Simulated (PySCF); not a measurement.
Run report: SiCl3F, geometry relaxation

SiCl3F, computed with B3LYP5/LANL2DZ, RKS, core potentials lanl2dz (PySCF 2.14.0).

The atoms were displaced at random from an optimised geometry. Figures and captions count atoms from 1; the log counts them from 0 in places.

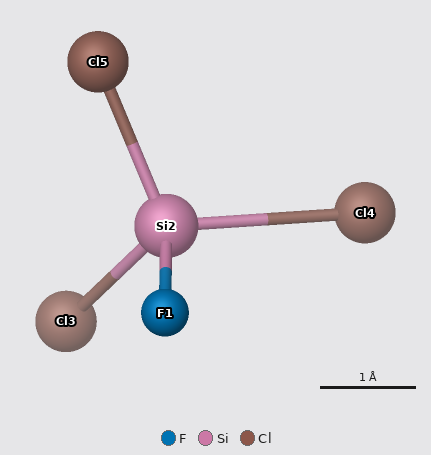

Figure 1. The input geometry (ball-and-stick view, seen at an oblique angle; atoms are numbered from 1 in the order of the input).

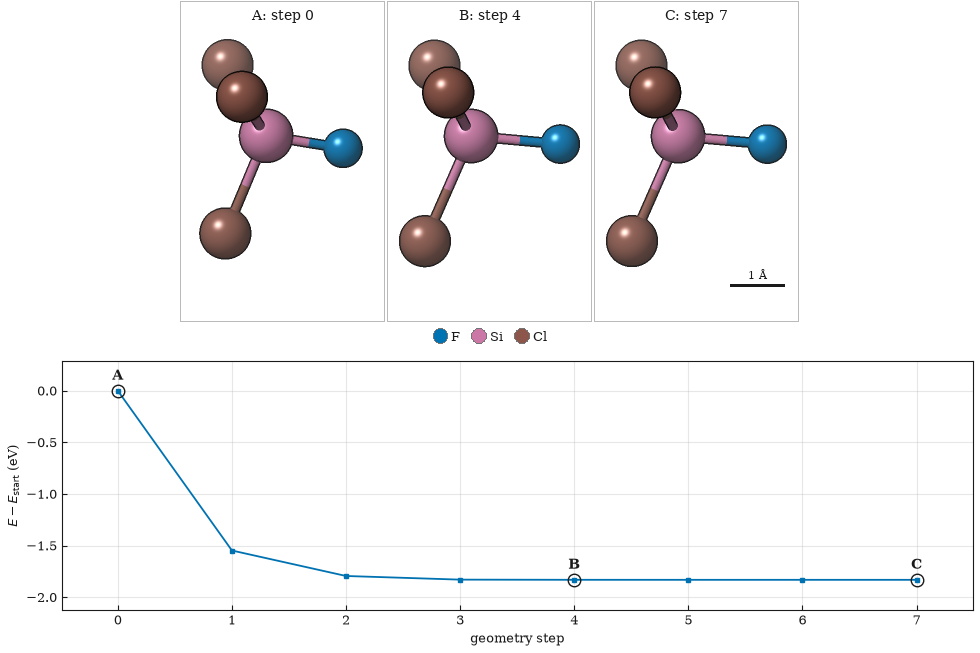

Figure 2. Frames of the relaxation (ball-and-stick view, seen at an oblique angle) above the curves, on which the letters mark them (steps are counted from 0).

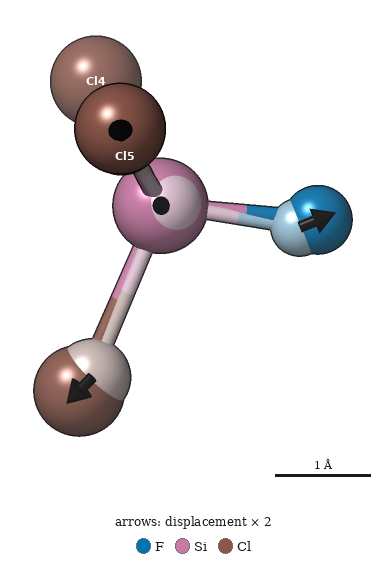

Figure 3. Start (faint) and end (solid) with the displacements as black arrows, magnified 2 times (ball-and-stick view, seen at an oblique angle). The two geometries are laid on each other by the best rigid fit. The largest move after the best rigid fit is that of F1, 0.21 Å. By element the largest moves are F 0.21 Å, Cl 0.20 Å, Si 0.10 Å. Distances before and after: Si2–Cl5 1.899 → 2.136 Å, F1–Si2 1.463 → 1.669 Å, Si2–Cl3 1.980 → 2.136 Å, Si2–Cl4 2.208 → 2.137 Å. Among the angles that change: F1–Si2–Cl5 115.4° → 107.9°, F1–Si2–Cl3 101.9° → 107.9°, Cl3–Si2–Cl4 108.8° → 110.9°. The energy falls by 1.831 eV in 7 geometry steps. Largest force component: 6.6 eV/Å at the start, 0.0027 eV/Å at the end. (Atoms are counted from 1 in the order of the input.)

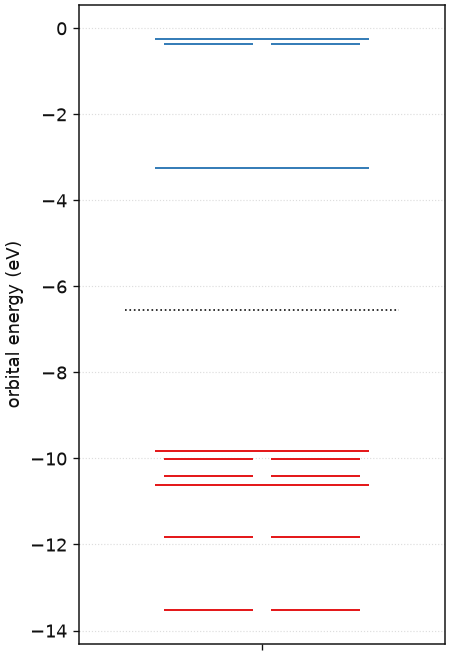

Figure 4. Orbital energies near the frontier; the dotted line parts filled from empty levels, and levels within 0.02 eV of each other stand side by side. Highest filled −9.83 eV, lowest empty −3.26 eV, 6.57 eV apart.

The input and output of the run follow.

Input file (job.py):
```python
from pyscf import gto, dft
from pyscf.geomopt.geometric_solver import kernel as optimise

molecule = gto.M(
    atom=[
    ('F', (0.700941, -0.846425, 1.097035)),
    ('Si', (0.063342, -0.001826, 0.086521)),
    ('Cl', (-1.582483, 0.582221, 1.020511)),
    ('Cl', (-0.500210, -1.313409, -1.597847)),
    ('Cl', (1.100526, 1.468883, -0.519924)),
],
    max_memory=1860,
    ecp={'Si': 'lanl2dz', 'Cl': 'lanl2dz'},
    basis='lanl2dz',
    verbose=3,
)

calc0 = dft.RKS(molecule, xc='b3lyp5')
calc0 = calc0.density_fit(auxbasis='cc-pvtz-jkfit')
converged, mol_eq = optimise(calc0, maxsteps=100)
print('converged:', converged)
print(mol_eq.tostring())

calc0.reset(mol_eq)
molecule = mol_eq
calc0.kernel()
e_tot = calc0.e_tot
print('E(%s) = %.9f' % ('B3LYP5', e_tot))
```

Command:
```bash
OMP_NUM_THREADS=1 python job.py
```

Log:
```
#|     Arguments passed to driver run_optimizer():      |#
customengine              <pyscf.geomopt.geometric_solver.PySCFEngine object>
maxiter                   100
----------------------------------------------------------
Custom engine selected.
Bonds will be generated from interatomic distances less than 1.20 times sum of covalent radii
15 internal coordinates being used (instead of 15 Cartesians)
Internal coordinate system (atoms numbered from 1):
Distance 1-2
Distance 2-3
Distance 2-4
Distance 2-5
Angle 1-2-3
Angle 1-2-4
Angle 1-2-5
Angle 3-2-4
Angle 3-2-5
Angle 4-2-5
Translation-X 1-5
Translation-Y 1-5
Translation-Z 1-5
Rotation-A 1-5
Rotation-B 1-5
Rotation-C 1-5
<class 'geometric.internal.Distance'> : 4
<class 'geometric.internal.Angle'> : 6
<class 'geometric.internal.TranslationX'> : 1
<class 'geometric.internal.TranslationY'> : 1
<class 'geometric.internal.TranslationZ'> : 1
<class 'geometric.internal.RotationA'> : 1
<class 'geometric.internal.RotationB'> : 1
<class 'geometric.internal.RotationC'> : 1
> ===== Optimization Info: ====
> Job type: Energy minimization
> Maximum number of optimization cycles: 100
> Initial / maximum trust radius (Angstrom): 0.100 / 0.300
> Convergence Criteria:
> Will converge when all 5 criteria are reached:
>  |Delta-E| < 1.00e-06
>  RMS-Grad  < 3.00e-04
>  Max-Grad  < 4.50e-04
>  RMS-Disp  < 1.20e-03
>  Max-Disp  < 1.80e-03
> === End Optimization Info ===

Geometry optimization cycle 1
Cartesian coordinates (Angstrom)
 Atom        New coordinates             dX        dY        dZ
   F   0.700941  -0.846425   1.097035    0.000000  0.000000  0.000000
  Si   0.063342  -0.001826   0.086521    0.000000  0.000000  0.000000
  Cl  -1.582483   0.582221   1.020511    0.000000  0.000000  0.000000
  Cl  -0.500210  -1.313409  -1.597847    0.000000  0.000000  0.000000
  Cl   1.100526   1.468883  -0.519924    0.000000  0.000000  0.000000

WARN: Mole.unit (angstrom) is changed to Bohr

converged SCF energy = -148.5083566838
--------------- DFRKS_Scanner gradients ---------------
         x                y                z
0 F    -0.0980938584     0.1151960323    -0.1285242886
1 Si     0.1060182584     0.0063243094     0.1278767641
2 Cl     0.0653792630    -0.0256266851    -0.0300409049
3 Cl    -0.0051530796    -0.0070642324    -0.0079216556
4 Cl    -0.0681744581    -0.0887561147     0.0385835072
----------------------------------------------
cycle 1: E = -148.508356684  dE = -148.508  norm(grad) = 0.295009
Step    0 : Gradient = 1.319e-01/1.985e-01 (rms/max) Energy = -148.5083566838
Hessian Eigenvalues: 5.00000e-02 5.00000e-02 5.00000e-02 ... 3.69305e-01 4.93038e-01 9.02698e-01

Geometry optimization cycle 2
Cartesian coordinates (Angstrom)
 Atom        New coordinates             dX        dY        dZ
   F   0.814140  -0.943431   1.110417    0.113199 -0.097006  0.013382
  Si   0.024750  -0.017003   0.104074   -0.038592 -0.015177  0.017553
  Cl  -1.732062   0.627523   1.033574   -0.149579  0.045302  0.013063
  Cl  -0.488686  -1.293168  -1.580753    0.011524  0.020241  0.017094
  Cl   1.165238   1.511643  -0.579610    0.064712  0.042760 -0.059686
converged SCF energy = -148.565224840148
--------------- DFRKS_Scanner gradients ---------------
         x                y                z
0 F    -0.0326464981     0.0329477376    -0.0407169834
1 Si     0.0444676999     0.0086694120     0.0431631865
2 Cl     0.0129118642    -0.0064948450    -0.0083372993
3 Cl    -0.0008092547    -0.0033470050    -0.0046800686
4 Cl    -0.0239662547    -0.0317206298     0.0105299348
----------------------------------------------
cycle 2: E = -148.56522484  dE = -0.0568682  norm(grad) = 0.0986329
Step    1 : Displace = 1.090e-01/1.574e-01 (rms/max) Trust = 1.000e-01 (=) Grad = 4.411e-02/6.257e-02 (rms/max) E (change) = -148.5652248401 (-5.687e-02) Quality = 1.221
Hessian Eigenvalues: 4.99998e-02 5.00000e-02 5.00000e-02 ... 3.45625e-01 4.28904e-01 7.89881e-01

Geometry optimization cycle 3
Cartesian coordinates (Angstrom)
 Atom        New coordinates             dX        dY        dZ
   F   0.846695  -0.954099   1.135688    0.032554 -0.010668  0.025271
  Si   0.004920  -0.044952   0.070563   -0.019830 -0.027949 -0.033511
  Cl  -1.756740   0.641611   1.043779   -0.024678  0.014088  0.010205
  Cl  -0.503928  -1.313222  -1.590399   -0.015242 -0.020054 -0.009646
  Cl   1.195629   1.552034  -0.568818    0.030391  0.040390  0.010792
converged SCF energy = -148.574294796431
--------------- DFRKS_Scanner gradients ---------------
         x                y                z
0 F    -0.0113666519     0.0108473434    -0.0138451515
1 Si     0.0174929255     0.0031976240     0.0141092351
2 Cl     0.0027981648    -0.0014350855    -0.0017830235
3 Cl    -0.0005614884    -0.0016856265    -0.0021629859
4 Cl    -0.0083969343    -0.0109015058     0.0036424363
----------------------------------------------
cycle 3: E = -148.574294796  dE = -0.00906996  norm(grad) = 0.0343129
Step    2 : Displace = 4.101e-02/5.136e-02 (rms/max) Trust = 1.414e-01 (+) Grad = 1.535e-02/2.270e-02 (rms/max) E (change) = -148.5742947964 (-9.070e-03) Quality = 1.298
Hessian Eigenvalues: 4.99984e-02 5.00000e-02 5.00000e-02 ... 3.09848e-01 3.99257e-01 7.42958e-01

Geometry optimization cycle 4
Cartesian coordinates (Angstrom)
 Atom        New coordinates             dX        dY        dZ
   F   0.863414  -0.961545   1.147610    0.016719 -0.007446  0.011922
  Si  -0.005358  -0.057073   0.058164   -0.010279 -0.012121 -0.012399
  Cl  -1.769775   0.645142   1.046197   -0.013035  0.003531  0.002418
  Cl  -0.509779  -1.317439  -1.589928   -0.005851 -0.004217  0.000471
  Cl   1.211221   1.569849  -0.567663    0.015593  0.017815  0.001155
converged SCF energy = -148.575594242296
--------------- DFRKS_Scanner gradients ---------------
         x                y                z
0 F    -0.0023064846     0.0023505457    -0.0028154935
1 Si     0.0049202526    -0.0005445939     0.0009640846
2 Cl    -0.0008086511     0.0003457589     0.0004451336
3 Cl     0.0000590281     0.0002750521     0.0003891549
4 Cl    -0.0018863779    -0.0024147097     0.0009813026
----------------------------------------------
cycle 4: E = -148.575594242  dE = -0.00129945  norm(grad) = 0.00746735
Step    3 : Displace = 1.832e-02/2.356e-02 (rms/max) Trust = 2.000e-01 (+) Grad = 3.339e-03/5.043e-03 (rms/max) E (change) = -148.5755942423 (-1.299e-03) Quality = 1.153
Hessian Eigenvalues: 4.99926e-02 5.00000e-02 5.00000e-02 ... 2.93298e-01 3.85930e-01 7.26031e-01

Geometry optimization cycle 5
Cartesian coordinates (Angstrom)
 Atom        New coordinates             dX        dY        dZ
   F   0.866549  -0.963867   1.151653    0.003135 -0.002322  0.004043
  Si  -0.007765  -0.058565   0.057558   -0.002406 -0.001492 -0.000606
  Cl  -1.771372   0.644880   1.046757   -0.001596 -0.000262  0.000560
  Cl  -0.510974  -1.319052  -1.590721   -0.001194 -0.001613 -0.000793
  Cl   1.215008   1.574492  -0.568245    0.003787  0.004643 -0.000582
converged SCF energy = -148.575653892945
--------------- DFRKS_Scanner gradients ---------------
         x                y                z
0 F    -0.0003749186     0.0004887488    -0.0004378784
1 Si     0.0017466360    -0.0005987138    -0.0007411710
2 Cl    -0.0009694651     0.0004343664     0.0005567694
3 Cl    -0.0000018199     0.0001886738     0.0002676767
4 Cl    -0.0004214597    -0.0005017513     0.0003195666
----------------------------------------------
cycle 5: E = -148.575653893  dE = -5.96506e-05  norm(grad) = 0.00257041
Step    4 : Displace = 4.035e-03/6.042e-03 (rms/max) Trust = 2.828e-01 (+) Grad = 1.150e-03/1.990e-03 (rms/max) E (change) = -148.5756538929 (-5.965e-05) Quality = 1.169
Hessian Eigenvalues: 4.99144e-02 4.99999e-02 5.00000e-02 ... 2.66393e-01 3.57475e-01 7.18985e-01

Geometry optimization cycle 6
Cartesian coordinates (Angstrom)
 Atom        New coordinates             dX        dY        dZ
   F   0.866890  -0.964930   1.153197    0.000342 -0.001063  0.001544
  Si  -0.008454  -0.058293   0.058862   -0.000689  0.000271  0.001304
  Cl  -1.770846   0.644036   1.047002    0.000526 -0.000845  0.000245
  Cl  -0.510529  -1.319260  -1.590575    0.000445 -0.000208  0.000146
  Cl   1.215919   1.575488  -0.568970    0.000911  0.000996 -0.000725
converged SCF energy = -148.575660724558
--------------- DFRKS_Scanner gradients ---------------
         x                y                z
0 F     0.0000218689     0.0000235884     0.0000479259
1 Si     0.0006637911    -0.0002534044    -0.0005621228
2 Cl    -0.0005977831     0.0002550583     0.0003275955
3 Cl    -0.0000425620     0.0000397880     0.0000639659
4 Cl    -0.0000669629    -0.0000532281     0.0000879980
----------------------------------------------
cycle 6: E = -148.575660725  dE = -6.83161e-06  norm(grad) = 0.00117321
Step    5 : Displace = 1.230e-03/1.773e-03 (rms/max) Trust = 3.000e-01 (+) Grad = 5.247e-04/9.060e-04 (rms/max) E (change) = -148.5756607246 (-6.832e-06) Quality = 1.311
Hessian Eigenvalues: 4.90427e-02 4.99998e-02 5.00000e-02 ... 2.69528e-01 3.24418e-01 7.32381e-01

Geometry optimization cycle 7
Cartesian coordinates (Angstrom)
 Atom        New coordinates             dX        dY        dZ
   F   0.866873  -0.965507   1.154192   -0.000018 -0.000577  0.000995
  Si  -0.008734  -0.057993   0.060383   -0.000280  0.000300  0.001521
  Cl  -1.769825   0.643152   1.047423    0.001021 -0.000883  0.000421
  Cl  -0.509483  -1.319202  -1.589947    0.001046  0.000058  0.000628
  Cl   1.216178   1.575484  -0.569278    0.000259 -0.000004 -0.000307
converged SCF energy = -148.575662708378
--------------- DFRKS_Scanner gradients ---------------
         x                y                z
0 F     0.0000831692    -0.0000978296     0.0001099116
1 Si     0.0000707552     0.0000187763    -0.0001626714
2 Cl    -0.0001714189     0.0000620115     0.0000744933
3 Cl    -0.0000371054    -0.0000255754    -0.0000359611
4 Cl     0.0000322809     0.0000549187    -0.0000201070
----------------------------------------------
cycle 7: E = -148.575662708  dE = -1.98382e-06  norm(grad) = 0.000327039
Step    6 : Displace = 9.065e-04/1.221e-03 (rms/max) Trust = 3.000e-01 (=) Grad = 1.463e-04/1.969e-04 (rms/max) E (change) = -148.5756627084 (-1.984e-06) Quality = 1.149
Hessian Eigenvalues: 4.61803e-02 4.99999e-02 5.00000e-02 ... 2.73730e-01 3.05792e-01 7.31876e-01

Geometry optimization cycle 8
Cartesian coordinates (Angstrom)
 Atom        New coordinates             dX        dY        dZ
   F   0.867009  -0.965533   1.154659    0.000137 -0.000026  0.000467
  Si  -0.008614  -0.058071   0.061094    0.000120 -0.000078  0.000712
  Cl  -1.769208   0.642739   1.047888    0.000617 -0.000414  0.000465
  Cl  -0.508727  -1.319297  -1.589391    0.000756 -0.000094  0.000556
  Cl   1.216195   1.575194  -0.568921    0.000018 -0.000290  0.000357
converged SCF energy = -148.575662918555
--------------- DFRKS_Scanner gradients ---------------
         x                y                z
0 F     0.0000287104    -0.0000472548     0.0000347163
1 Si    -0.0000209872     0.0000533291    -0.0000141349
2 Cl    -0.0000215969     0.0000042249    -0.0000053805
3 Cl    -0.0000177485    -0.0000138140    -0.0000291356
4 Cl     0.0000091997     0.0000158985    -0.0000203475
----------------------------------------------
cycle 8: E = -148.575662919  dE = -2.10177e-07  norm(grad) = 0.000101814
Step    7 : Displace = 3.211e-04/3.818e-04 (rms/max) Trust = 3.000e-01 (=) Grad = 4.553e-05/6.529e-05 (rms/max) E (change) = -148.5756629186 (-2.102e-07) Quality = 1.067
Hessian Eigenvalues: 4.61803e-02 4.99999e-02 5.00000e-02 ... 2.73730e-01 3.05792e-01 7.31876e-01
Converged! =D

converged: True
F           0.86700932       -0.96553345        1.15465923
Si         -0.00861406       -0.05807146        0.06109442
Cl         -1.76920810        0.64273855        1.04788781
Cl         -0.50872711       -1.31929650       -1.58939114
Cl          1.21619545        1.57519390       -0.56892084
converged SCF energy = -148.575662918814
E(B3LYP5) = -148.575662919
```

Trajectory as extended XYZ (Å, eV, eV/Å), 8 frames, from step=0 to step=7:
```
5
Properties=species:S:1:pos:R:3:forces:R:3 step=0 energy=-4041.11825
F     0.7009   -0.8464    1.0970    5.0442  -5.9236   6.6090
Si    0.0633   -0.0018    0.0865   -5.4517  -0.3252  -6.5757
Cl   -1.5825    0.5822    1.0205   -3.3619   1.3178   1.5448
Cl   -0.5002   -1.3134   -1.5978    0.2650   0.3633   0.4073
Cl    1.1005    1.4689   -0.5199    3.5057   4.5640  -1.9840
5
Properties=species:S:1:pos:R:3:forces:R:3 step=1 energy=-4042.66572
F     0.8141   -0.9434    1.1104    1.6787  -1.6942   2.0938
Si    0.0248   -0.0170    0.1041   -2.2866  -0.4458  -2.2195
Cl   -1.7321    0.6275    1.0336   -0.6640   0.3340   0.4287
Cl   -0.4887   -1.2932   -1.5808    0.0416   0.1721   0.2407
Cl    1.1652    1.5116   -0.5796    1.2324   1.6311  -0.5415
5
Properties=species:S:1:pos:R:3:forces:R:3 step=2 energy=-4042.91252
F     0.8467   -0.9541    1.1357    0.5845  -0.5578   0.7119
Si    0.0049   -0.0450    0.0706   -0.8995  -0.1644  -0.7255
Cl   -1.7567    0.6416    1.0438   -0.1439   0.0738   0.0917
Cl   -0.5039   -1.3132   -1.5904    0.0289   0.0867   0.1112
Cl    1.1956    1.5520   -0.5688    0.4318   0.5606  -0.1873
5
Properties=species:S:1:pos:R:3:forces:R:3 step=3 energy=-4042.94788
F     0.8634   -0.9615    1.1476    0.1186  -0.1209   0.1448
Si   -0.0054   -0.0571    0.0582   -0.2530   0.0280  -0.0496
Cl   -1.7698    0.6451    1.0462    0.0416  -0.0178  -0.0229
Cl   -0.5098   -1.3174   -1.5899   -0.0030  -0.0141  -0.0200
Cl    1.2112    1.5698   -0.5677    0.0970   0.1242  -0.0505
5
Properties=species:S:1:pos:R:3:forces:R:3 step=4 energy=-4042.94950
F     0.8665   -0.9639    1.1517    0.0193  -0.0251   0.0225
Si   -0.0078   -0.0586    0.0576   -0.0898   0.0308   0.0381
Cl   -1.7714    0.6449    1.0468    0.0499  -0.0223  -0.0286
Cl   -0.5110   -1.3191   -1.5907    0.0001  -0.0097  -0.0138
Cl    1.2150    1.5745   -0.5682    0.0217   0.0258  -0.0164
5
Properties=species:S:1:pos:R:3:forces:R:3 step=5 energy=-4042.94969
F     0.8669   -0.9649    1.1532   -0.0011  -0.0012  -0.0025
Si   -0.0085   -0.0583    0.0589   -0.0341   0.0130   0.0289
Cl   -1.7708    0.6440    1.0470    0.0307  -0.0131  -0.0168
Cl   -0.5105   -1.3193   -1.5906    0.0022  -0.0020  -0.0033
Cl    1.2159    1.5755   -0.5690    0.0034   0.0027  -0.0045
5
Properties=species:S:1:pos:R:3:forces:R:3 step=6 energy=-4042.94974
F     0.8669   -0.9655    1.1542   -0.0043   0.0050  -0.0057
Si   -0.0087   -0.0580    0.0604   -0.0036  -0.0010   0.0084
Cl   -1.7698    0.6432    1.0474    0.0088  -0.0032  -0.0038
Cl   -0.5095   -1.3192   -1.5899    0.0019   0.0013   0.0018
Cl    1.2162    1.5755   -0.5693   -0.0017  -0.0028   0.0010
5
Properties=species:S:1:pos:R:3:forces:R:3 step=7 energy=-4042.94975
F     0.8670   -0.9655    1.1547   -0.0015   0.0024  -0.0018
Si   -0.0086   -0.0581    0.0611    0.0011  -0.0027   0.0007
Cl   -1.7692    0.6427    1.0479    0.0011  -0.0002   0.0003
Cl   -0.5087   -1.3193   -1.5894    0.0009   0.0007   0.0015
Cl    1.2162    1.5752   -0.5689   -0.0005  -0.0008   0.0010
```

Key numbers:

```tsv
quantity	value
outcome	converged
total energy	−148.575663 hartree
basis functions	41
HOMO	−9.83 eV
LUMO	−3.26 eV
dipole moment	0.72 D
hardware	1 thread of Arm Neoverse V2, 24 GiB of memory available, shared host
wall time	29 s
peak memory	0.47 GiB
```
